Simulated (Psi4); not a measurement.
Molecular dynamics, with input and output: CAlF₂N (part 1 of 2)

- system: CAlF₂N, SMILES N#[C][Al]([F])[F]
- method: BP86/def2-SVP, RKS, dispersion D3(BJ) (Psi4 1.11)

The geometry comes from this level: PBE0-D4/def2-TZVP.

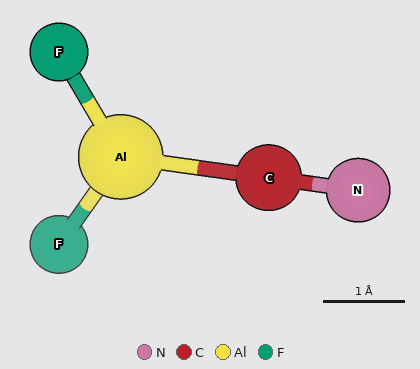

Fig. 1: The structure as given in the input (ball-and-stick view, seen at an oblique angle). Sticks mark near contacts. Bond lengths as drawn: Al–C 1.90 Å, Al–F 1.63 Å and C–N 1.15 Å.

The input (run.py)
```python
import numpy as np
from ase.calculators.psi4 import Psi4
from ase import Atoms
from ase import units
from ase.md.velocitydistribution import MaxwellBoltzmannDistribution, Stationary
from ase.md.verlet import VelocityVerlet

atoms = Atoms(['N', 'C', 'Al', 'F', 'F'], positions=[
    [1.528500, -1.248600, 1.351800],
    [0.794100, -0.651900, 0.694100],
    [-0.419700, 0.334400, -0.393100],
    [-1.703400, -0.425200, -1.042500],
    [-0.149600, 1.917700, -0.651800],
])
calc = Psi4(atoms=atoms, method='bp86-d3bj2b', basis='def2-SVP', memory='1600MB', num_threads=1, charge=0, multiplicity=1, label='calc', reference='rks')
atoms.calc = calc

MaxwellBoltzmannDistribution(atoms, temperature_K=300.0, rng=np.random.default_rng(447))
Stationary(atoms)
dyn = VelocityVerlet(atoms, 0.25 * units.fs)
def show():
    ep, ek = atoms.get_potential_energy(), atoms.get_kinetic_energy()
    print(f'step {dyn.nsteps:3d}  Epot {ep:14.6f}  Ekin {ek:9.6f}  Etot {ep + ek:14.6f} eV  T {atoms.get_temperature():7.1f} K')
dyn.attach(show)
dyn.run(25)
```

Machine: 1 thread of Intel Xeon @ 2.50GHz (Skylake/Cascade Lake), 128 GiB of memory available, shared host.

Command:
```bash
python run.py
```

Log
```
gradient() will perform analytic gradient computation.

   => Loading Basis Set <=

    Name: DEF2-SVP
    Role: ORBITAL
    Keyword: BASIS

   => BP86-D3(BJ): Empirical Dispersion <=

        s6 =       1.000000
        s8 =       3.282200
        a1 =       0.394600
        a2 =       4.851600

         ---------------------------------------------------------
                                   SCF
                              RKS Reference
                        1 Threads,   1525 MiB Core
         ---------------------------------------------------------

  ==> Geometry <==

    Molecular point group: c1
    Full point group: C1

    Geometry (in Angstrom), charge = 0, multiplicity = 1:

       Center              X                  Y                   Z               Mass
    ------------   -----------------  -----------------  -----------------  -----------------
         N            1.715888237131    -1.409085154347     1.539822449493    14.003074004430
         C            0.976979648447    -0.780029499731     0.846745429014    12.000000000000
         AL          -0.240360594017     0.180693397854    -0.190542887021    26.981538530000
         F           -1.552824091860    -0.524482577550    -0.906068807367    18.998403162730
         F            0.012370040538     1.799141905911    -0.493104185575    18.998403162730

  Running in c1 symmetry.

  Rotational constants: A =      0.22125  B =      0.08892  C =      0.06343 [cm^-1]
  Rotational constants: A =   6633.05586  B =   2665.69402  C =   1901.69773 [MHz]
  Nuclear repulsion =  180.848475175219534

  Charge       = 0
  Multiplicity = 1
  Electrons    = 44
  Nalpha       = 22
  Nbeta        = 22

  ==> Algorithm <==

  SCF Algorithm Type is DF.
  DIIS enabled.
  MOM disabled.
  Fractional occupation disabled.
  Guess Type is SAD.
  Energy threshold   = 1.00e-08
  Density threshold  = 1.00e-08
  Integral threshold = 1.00e-12

  ==> Primary Basis <==

  Basis Set: DEF2-SVP
    Blend: DEF2-SVP
    Number of shells: 32
    Number of basis functions: 74
    Number of Cartesian functions: 79
    Spherical Harmonics?: true
    Max angular momentum: 2

  ==> DFT Potential <==

   => LibXC <=

    Version 7.1.2

   => Composite Functional: BP86-D3BJ2B <=

    BP86 GGA Exchange-Correlation Functional

    Deriv               =              1
    GGA                 =           TRUE
    Meta                =          FALSE

    Exchange Hybrid     =          FALSE
    MP2 Hybrid          =          FALSE

   => Exchange Functionals <=

    1.0000     XC_GGA_X_B88

   => Correlation Functionals <=

    1.0000     XC_GGA_C_P86

   => LibXC Density Thresholds  <==

    XC_GGA_C_P86:  1.00E-15
    XC_GGA_X_B88:  1.00E-15

   => Molecular Quadrature <=

    Radial Scheme          =       TREUTLER
    Pruning Scheme         =           NONE
    Nuclear Scheme         =       TREUTLER

    Blocking Scheme        =         OCTREE
    BS radius alpha        =              1
    Pruning alpha          =              1
    Radial Points          =             75
    Spherical Points       =            302
    Total Points           =         109151
    Total Blocks           =            882
    Max Points             =            256
    Max Functions          =             71
    Weights Tolerance      =       1.00E-15

   => Loading Basis Set <=

    Name: (DEF2-SVP AUX)
    Role: JKFIT
    Keyword: DF_BASIS_SCF

  ==> Integral Setup <==

  DFHelper Memory: AOs need 0.019 GiB; user supplied 0.952 GiB.
  SCF_SUBTYPE=INCORE selected. In-core MEM_DF algorithm will be used.
  Using in-core AOs.

  ==> MemDFJK: Density-Fitted J/K Matrices <==

    J tasked:                   Yes
    K tasked:                    No
    wK tasked:                   No
    Memory [MiB]:               975
    Algorithm:                 Core
    Schwarz Cutoff:           1E-12
    Mask sparsity (%):       7.0855
    Fitting Condition:        1E-10

   => Auxiliary Basis Set <=

  Basis Set: (DEF2-SVP AUX)
    Blend: DEF2-UNIVERSAL-JKFIT
    Number of shells: 138
    Number of basis functions: 434
    Number of Cartesian functions: 523
    Spherical Harmonics?: true
    Max angular momentum: 4

  Cached 100.0% of DFT collocation blocks in 0.165 [GiB].

  Minimum eigenvalue in the overlap matrix is 3.3103279644E-03.
  Reciprocal condition number of the overlap matrix is 8.5255132140E-04.
    Using symmetric orthogonalization.

  ==> Pre-Iterations <==

  SCF Guess: Superposition of Atomic Densities via on-the-fly atomic UHF (no occupation information).

   -------------------------
    Irrep   Nso     Nmo
   -------------------------
     A         74      74
   -------------------------
    Total      74      74
   -------------------------

  ==> Iterations <==

                           Total Energy        Delta E     RMS |[F,P]|

   @DF-RKS iter SAD:  -533.95260190344379   -5.33953e+02   0.00000e+00
   @DF-RKS iter   1:  -534.57618295091004   -6.23581e-01   1.02946e-02 DIIS/ADIIS
   @DF-RKS iter   2:  -534.02494379146458    5.51239e-01   1.97826e-02 DIIS/ADIIS
   @DF-RKS iter   3:  -534.76805622145037   -7.43112e-01   4.37923e-03 DIIS/ADIIS
   @DF-RKS iter   4:  -534.79317405208906   -2.51178e-02   3.42252e-03 DIIS/ADIIS
   @DF-RKS iter   5:  -534.82173967179460   -2.85656e-02   6.21186e-04 DIIS/ADIIS
   @DF-RKS iter   6:  -534.82272202886600   -9.82357e-04   1.22993e-04 DIIS/ADIIS
   @DF-RKS iter   7:  -534.82276130755679   -3.92787e-05   3.46800e-05 DIIS
   @DF-RKS iter   8:  -534.82276324242605   -1.93487e-06   1.48264e-05 DIIS
   @DF-RKS iter   9:  -534.82276366066230   -4.18236e-07   4.92714e-07 DIIS
   @DF-RKS iter  10:  -534.82276366120175   -5.39444e-10   1.73447e-07 DIIS
   @DF-RKS iter  11:  -534.82276366128735   -8.56062e-11   3.65442e-08 DIIS
   @DF-RKS iter  12:  -534.82276366129111   -3.75167e-12   1.88904e-09 DIIS
  Energy and wave function converged.

  ==> Post-Iterations <==

   Electrons on quadrature grid:
      Ntotal   =   44.0000484087 ; deviation = 4.841e-05

    Orbital Energies [Eh]
    ---------------------

    Doubly Occupied:

       1A    -55.508388     2A    -24.286498     3A    -24.282676
       4A    -14.058182     5A     -9.964095     6A     -4.023503
       7A     -2.633825     8A     -2.627407     9A     -2.626373
      10A     -1.055625    11A     -1.045845    12A     -0.832780
      13A     -0.499075    14A     -0.425750    15A     -0.405905
      16A     -0.383541    17A     -0.376507    18A     -0.365913
      19A     -0.360230    20A     -0.338032    21A     -0.334029
      22A     -0.332484

    Virtual:

      23A     -0.113423    24A     -0.081644    25A     -0.068447
      26A      0.012502    27A      0.080810    28A      0.097811
      29A      0.112410    30A      0.246449    31A      0.254761
      32A      0.320536    33A      0.394519    34A      0.401838
      35A      0.408449    36A      0.493136    37A      0.504860
      38A      0.512357    39A      0.553672    40A      0.598662
      41A      0.722171    42A      0.722762    43A      0.781974
      44A      0.812408    45A      0.916248    46A      1.090386
      47A      1.109007    48A      1.134173    49A      1.159801
      50A      1.189320    51A      1.202897    52A      1.306064
      53A      1.529117    54A      1.536529    55A      1.544761
      56A      1.575142    57A      1.610388    58A      1.731255
      59A      2.131681    60A      2.133451    61A      2.468026
      62A      2.699176    63A      2.705729    64A      2.956353
      65A      2.956586    66A      2.960939    67A      2.968178
      68A      2.988732    69A      3.023070    70A      3.049757
      71A      3.102091    72A      3.153383    73A      3.291138
      74A      3.462759

    Final Occupation by Irrep:
              A
    DOCC [    22 ]
    NA   [    22 ]
    NB   [    22 ]

  @DF-RKS Final Energy:  -534.82276366129111

   => Energetics <=

    Nuclear Repulsion Energy =            180.8484751752195336
    One-Electron Energy =               -1100.7169741895372681
    Two-Electron Energy =                 436.9583801025675029
    DFT Exchange-Correlation Energy =     -51.9076524389032770
    Empirical Dispersion Energy =          -0.0049923106376400
    VV10 Nonlocal Energy =                  0.0000000000000000
    Total Energy =                       -534.8227636612911056

Computation Completed

Properties will be evaluated at   0.000000,   0.000000,   0.000000 [a0]

Properties computed using the SCF density matrix

 Multipole Moments:

 ------------------------------------------------------------------------------------
     Multipole            Electronic (a.u.)      Nuclear  (a.u.)        Total (a.u.)
 ------------------------------------------------------------------------------------

 L = 1.  Multiply by 2.5417464519 to convert [e a0] to [Debye]
 Dipole X            :         -1.9861803            1.6711252           -0.3150551
 Dipole Y            :          1.5565973           -1.3659412            0.1906561
 Dipole Z            :         -1.6775779            1.4921566           -0.1854214
 Magnitude           :                                                    0.4122991

 ------------------------------------------------------------------------------------

	total time  =          3 seconds =       0.05 minutes

         ------------------------------------------------------------
                                   SCF GRAD
         ------------------------------------------------------------

  ==> Geometry <==

    Molecular point group: c1
    Full point group: C1

    Geometry (in Angstrom), charge = 0, multiplicity = 1:

       Center              X                  Y                   Z               Mass
    ------------   -----------------  -----------------  -----------------  -----------------
         N            1.715888237131    -1.409085154347     1.539822449493    14.003074004430
         C            0.976979648447    -0.780029499731     0.846745429014    12.000000000000
         AL          -0.240360594017     0.180693397854    -0.190542887021    26.981538530000
         F           -1.552824091860    -0.524482577550    -0.906068807367    18.998403162730
         F            0.012370040538     1.799141905911    -0.493104185575    18.998403162730

  Nuclear repulsion =  180.848475175219534

  ==> Basis Set <==

  Basis Set: DEF2-SVP
    Blend: DEF2-SVP
    Number of shells: 32
    Number of basis functions: 74
    Number of Cartesian functions: 79
    Spherical Harmonics?: true
    Max angular momentum: 2

  ==> DFJKGrad: Density-Fitted SCF Gradients <==

    Gradient:                    1
    J tasked:                  Yes
    K tasked:                   No
    wK tasked:                  No
    Integrals threads:           1
    Memory [MiB]:             1144
    Schwarz Cutoff:          1E-12
    Fitting Condition:       1E-10

   => Auxiliary Basis Set <=

  Basis Set: (DEF2-SVP AUX)
    Blend: DEF2-UNIVERSAL-JKFIT
    Number of shells: 138
    Number of basis functions: 434
    Number of Cartesian functions: 523
    Spherical Harmonics?: true
    Max angular momentum: 4

  ==> DFT Potential <==

   => LibXC <=

    Version 7.1.2

   => Composite Functional: BP86-D3BJ2B <=

    BP86 GGA Exchange-Correlation Functional

    Deriv               =              1
    GGA                 =           TRUE
    Meta                =          FALSE

    Exchange Hybrid     =          FALSE
    MP2 Hybrid          =          FALSE

   => Exchange Functionals <=

    1.0000     XC_GGA_X_B88

   => Correlation Functionals <=

    1.0000     XC_GGA_C_P86

   => LibXC Density Thresholds  <==

    XC_GGA_C_P86:  1.00E-15
    XC_GGA_X_B88:  1.00E-15

   => Molecular Quadrature <=

    Radial Scheme          =       TREUTLER
    Pruning Scheme         =           NONE
    Nuclear Scheme         =       TREUTLER

    Blocking Scheme        =         OCTREE
    BS radius alpha        =              1
    Pruning alpha          =              1
    Radial Points          =             75
    Spherical Points       =            302
    Total Points           =         109151
    Total Blocks           =            882
    Max Points             =            256
    Max Functions          =             71
    Weights Tolerance      =       1.00E-15

  -Total Gradient:
     Atom            X                  Y                   Z
    ------   -----------------  -----------------  -----------------
       1        0.022296709421    -0.019724195323     0.021914839106
       2       -0.033386309022     0.030211243056    -0.033253319017
       3        0.008452079662    -0.017505345588     0.013682506166
       4        0.002995190952     0.003706026473    -0.000100214687
       5       -0.000440304919     0.002788809504    -0.002213602029

	total time  =          1 seconds =       0.02 minutes
```

Standard output
```
step   0  Epot  -14553.254589  Ekin  0.141449  Etot  -14553.113139 eV  T   218.9 K
step   1  Epot  -14553.258264  Ekin  0.145079  Etot  -14553.113185 eV  T   224.5 K
step   2  Epot  -14553.262381  Ekin  0.149148  Etot  -14553.113233 eV  T   230.8 K
step   3  Epot  -14553.266806  Ekin  0.153523  Etot  -14553.113282 eV  T   237.5 K
step   4  Epot  -14553.271396  Ekin  0.158059  Etot  -14553.113338 eV  T   244.6 K
step   5  Epot  -14553.275987  Ekin  0.162598  Etot  -14553.113389 eV  T   251.6 K
step   6  Epot  -14553.280421  Ekin  0.166986  Etot  -14553.113436 eV  T   258.4 K
step   7  Epot  -14553.284558  Ekin  0.171071  Etot  -14553.113487 eV  T   264.7 K
step   8  Epot  -14553.288259  Ekin  0.174718  Etot  -14553.113541 eV  T   270.3 K
step   9  Epot  -14553.291397  Ekin  0.177811  Etot  -14553.113587 eV  T   275.1 K
step  10  Epot  -14553.293885  Ekin  0.180256  Etot  -14553.113629 eV  T   278.9 K
step  11  Epot  -14553.295662  Ekin  0.181990  Etot  -14553.113672 eV  T   281.6 K
step  12  Epot  -14553.296686  Ekin  0.182978  Etot  -14553.113709 eV  T   283.1 K
step  13  Epot  -14553.296956  Ekin  0.183213  Etot  -14553.113743 eV  T   283.5 K
step  14  Epot  -14553.296496  Ekin  0.182720  Etot  -14553.113776 eV  T   282.7 K
step  15  Epot  -14553.295355  Ekin  0.181549  Etot  -14553.113807 eV  T   280.9 K
step  16  Epot  -14553.293607  Ekin  0.179773  Etot  -14553.113833 eV  T   278.2 K
step  17  Epot  -14553.291345  Ekin  0.177487  Etot  -14553.113858 eV  T   274.6 K
step  18  Epot  -14553.288681  Ekin  0.174798  Etot  -14553.113884 eV  T   270.5 K
step  19  Epot  -14553.285731  Ekin  0.171824  Etot  -14553.113907 eV  T   265.9 K
step  20  Epot  -14553.282618  Ekin  0.168690  Etot  -14553.113928 eV  T   261.0 K
step  21  Epot  -14553.279470  Ekin  0.165518  Etot  -14553.113952 eV  T   256.1 K
```

Run time: the Psi4 run behind this (5 atoms in its input) needed 1.9 min of wall time on one thread of Intel Xeon Platinum 8259CL (Skylake/Cascade Lake). The machine was shared, so the time is rough.
